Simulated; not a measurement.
# Heat capacity of PbTe from its phonons

A single layer of PbTe with a square cell, 3.3 Å from its lowest to its highest nuclei; a = 4.509 Å in the plane. The phonons behind the curve were computed with LDA by density-functional perturbation theory on 4 × 4 × 1 wavevectors (a plane-wave cutoff of 420 eV and 8 × 8 × 1 k-points).

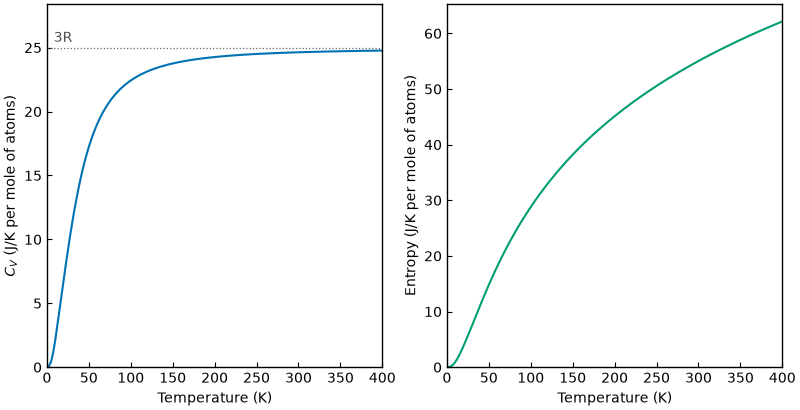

At 300 K the heat capacity is 24.6 J/K per mole of atoms, 99 % of the classical 3R = 24.9. It passes half of the classical value at 33 K. The highest phonon frequency is 133 cm⁻¹, which corresponds to 192 K: far below that temperature the stiffest modes are hardly excited. The vibrational entropy at 300 K is 55.0 J/K per mole of atoms. All of this is harmonic, at constant volume.

Cost of the run (DFPT phonons, LDA, TePb, 4 atoms, k-mesh 8×8×1, cutoff 420 eV, q-mesh 4×4×1): 22 min of wall time on 4 threads of Arm Neoverse V1, shared host.
